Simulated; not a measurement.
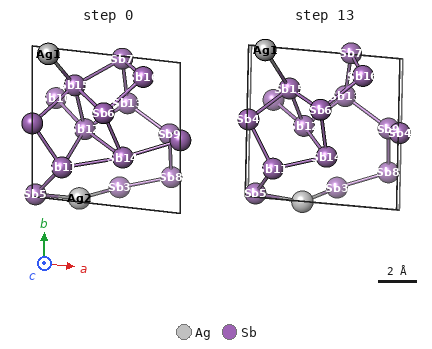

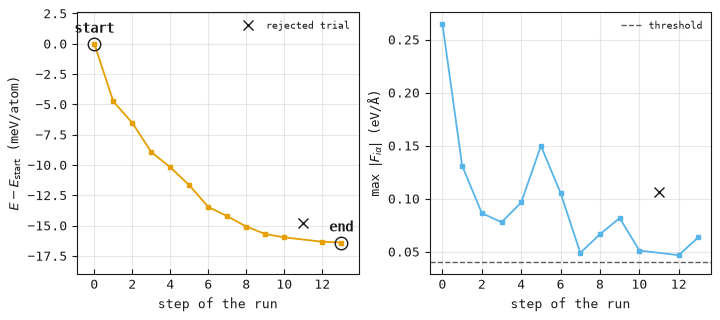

First and last geometry of a relaxation of a crystal of AgSb$_{7}$ (a generated structure, set up in P1) (coarse preliminary run), with the history of the run. The picture is a ball-and-stick view of the cell of the calculation, seen along the c axis.

Case: elements placed on the bcc lattice at random, relaxed further on a centred mesh.

The calculation used DFT PBE, scalar-relativistic, plane waves, PAW.

Input
```yaml
crystal:
  lattice:
    - [7.90399349, -0.448905111, -0.2087610589]
    - [-0.448905111, 7.9770288785, -0.0540407354]
    - [-0.2087610589, -0.0540407354, 7.8641445311]
  atoms:
    - { symbol: Ag, position: [0.1092787513, 0.9593399345, 0.9908555885] }
    - { symbol: Ag, position: [0.3186202807, 0.0232186343, 0.3025422228] }
    - { symbol: Sb, position: [0.5906314585, 0.1275224369, 0.0910382241] }
    - { symbol: Sb, position: [0.0008955607, 0.4854683311, 0.8506690676] }
    - { symbol: Sb, position: [0.0223900516, 0.0166570696, 0.4956922425] }
    - { symbol: Sb, position: [0.4824260148, 0.6075093107, 0.9602221405] }
    - { symbol: Sb, position: [0.6085349896, 0.9835490748, 0.5656607313] }
    - { symbol: Sb, position: [0.9400085893, 0.234299879, 0.2062110565] }
    - { symbol: Sb, position: [0.9274908844, 0.5177472736, 0.4410867796] }
    - { symbol: Sb, position: [0.1614478043, 0.6721501418, 0.1907964611] }
    - { symbol: Sb, position: [0.2010675888, 0.2158733942, 0.7727218818] }
    - { symbol: Sb, position: [0.3558084362, 0.4876644135, 0.452632365] }
    - { symbol: Sb, position: [0.6448776863, 0.6913152696, 0.324711362] }
    - { symbol: Sb, position: [0.6127503005, 0.3276943934, 0.7766589181] }
    - { symbol: Sb, position: [0.2867751981, 0.7706723895, 0.6861626402] }
    - { symbol: Sb, position: [0.7503131223, 0.8777938961, 0.8985983446] }
  symmetry: { detect: false }
basis:
  ecutwfc: 420
kpoints:
  mp_grid: { grid: [3, 3, 3] }
hamiltonian:
  xc: pbe
scf:
  occupations: { method: gaussian, width: 0.1 }
  lower_state_search: "off"
output:
  forces: true
  stress: true
  eigenvalues: true
relax:
  adjacent_minimum: "off"
  f_tol: 0.04
  max_steps: 25
  cell: { stress_tol: 0.3 }
```

Run as
```bash
dft run input.yaml --threads 4 --pin off --max-ram 9216MiB --backend cpu --events-out ev --progress --plain --runs-dir out
```

### What do the curves and the structures tell?

The run was cut off at its time limit before the relaxation converged, so the last structure is only a point on the way. Sb14 moves most relative to the cell: 0.70 Å roughly along [−3 −1 0]. By element the largest moves are Sb 0.70 Å, Ag 0.48 Å. The volume changes by +4.7 %, with a 7.919 → 8.080 Å (+2.0 %), b 7.990 → 8.022 Å (+0.4 %), c 7.867 → 8.027 Å (+2.0 %), α 90.7° → 90.4°, β 93.0° → 95.2°, γ 96.5° → 93.8°. Near-neighbour distances that change, for instance: Sb4–Sb14 3.209 → 4.075 Å, Sb7–Sb15 3.099 → 3.940 Å, Ag2–Sb13 3.904 → 3.195 Å, Ag1–Sb5 4.095 → 3.477 Å. Among the angles between lasting bonds that change: Sb5–Sb7–Sb14 97.4° → 122.5°, Sb7–Sb14–Sb11 82.9° → 102.6°, Sb7–Ag2–Sb10 107.6° → 126.2°. The space group stays P1 (No. 1). The energy falls by 16.4 meV per atom in 12 accepted moves (13 points after the start). Largest force component: 0.26 eV/Å at the start, 0.064 eV/Å at the end. The pressure goes from 0.40 to −0.04 GPa. The line search rejected the trial step at point 11 of the run, counted from 0.

Cost: the PBE cell relaxation behind this (16 atoms in its input) was stopped at its time limit after 12 min of wall time on 4 threads of Arm Neoverse V1, with a peak memory of 2 GiB. The host was shared with other jobs. The program was a development build.
